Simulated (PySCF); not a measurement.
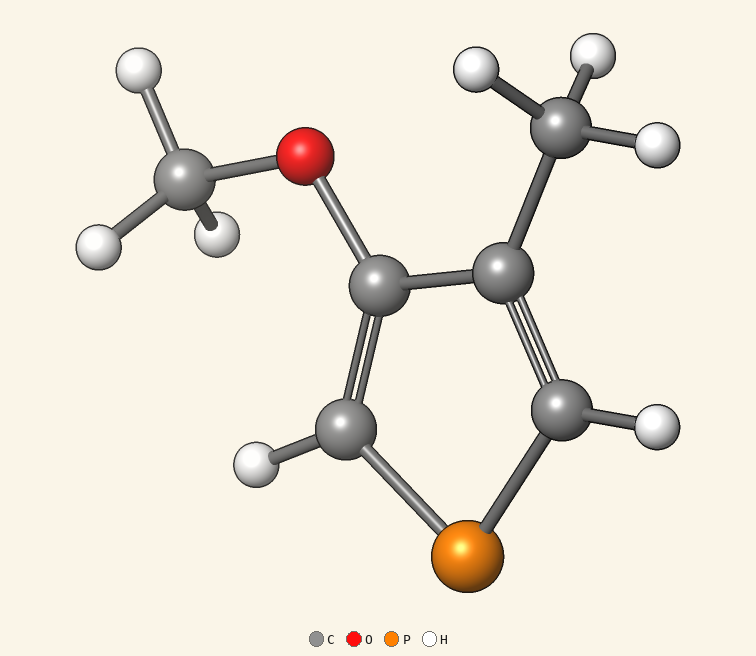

State: charge −1, singlet. The geometry was computed by an optimisation with GFN2-xTB. No frequency run is at hand to confirm it as a minimum. Level of theory: B3LYP/def2-SVPD, gas phase (PySCF 2.14.0).

What does the calculation give?

The species is C6H8OP(-) (`COc1c[p-]cc1C`).
- mean static polarisability: 114.9 bohr³

The geometry is semi-empirical. Around P such bond lengths and angles can be off by a tenth of an ångström or more and by several degrees, and values that hang on the shape move with them.

Timing: the TDDFT B3LYP/def2-SVPD run behind this (16 atoms in its input) needed 1.7 min on one thread (processor not recorded).
